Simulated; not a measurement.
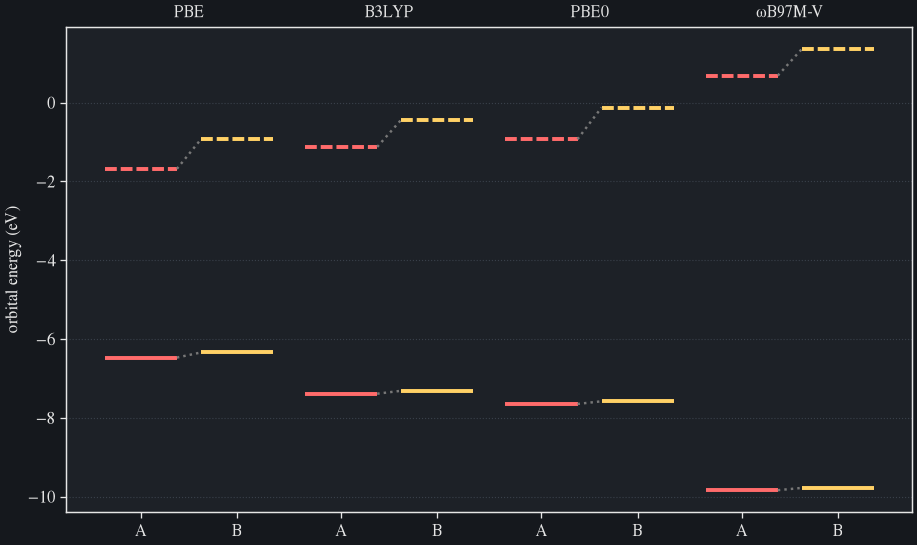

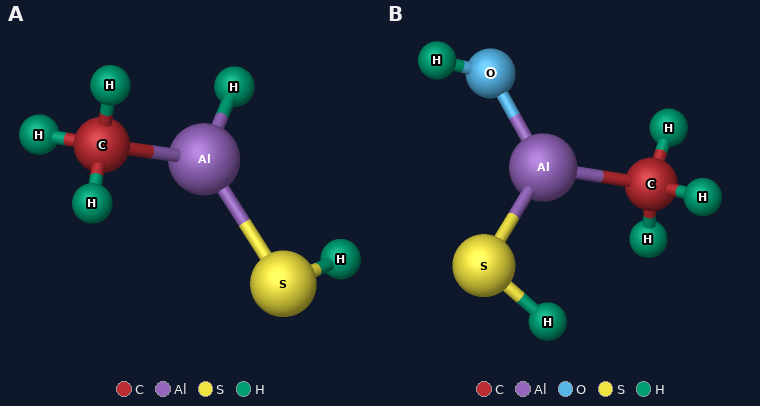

One change: A, CH₅AlS (SMILES [CH3][AlH][SH]), becomes B, CH₅AlOS (SMILES [CH3][Al]([OH])[SH]). H on Al is replaced by OH. HOMO (solid) and LUMO (dashed) computed in def2-TZVPP at PBE0-D4/def2-TZVP geometries, both minima by their frequencies, gas phase. Empty levels above zero depend strongly on the basis.

**What does the change do to HOMO and LUMO?**

PBE: the HOMO rises by 0.13 eV, the LUMO rises by 0.75 eV, and the separation goes from 4.79 to 5.41 eV. B3LYP: the HOMO rises by 0.07 eV, the LUMO rises by 0.69 eV, and the separation goes from 6.26 to 6.88 eV. PBE0: the HOMO rises by 0.07 eV, the LUMO rises by 0.80 eV, and the separation goes from 6.72 to 7.45 eV. ωB97M-V: the HOMO rises by 0.06 eV, the LUMO rises by 0.68 eV, and the separation goes from 10.52 to 11.14 eV.

**Do the functionals agree on the effect?**

They agree on the direction for both levels; the HOMO shift lies between 0.06 and 0.13 eV and the LUMO shift between 0.68 and 0.80 eV, while the separations themselves differ by up to 5.7 eV between functionals.
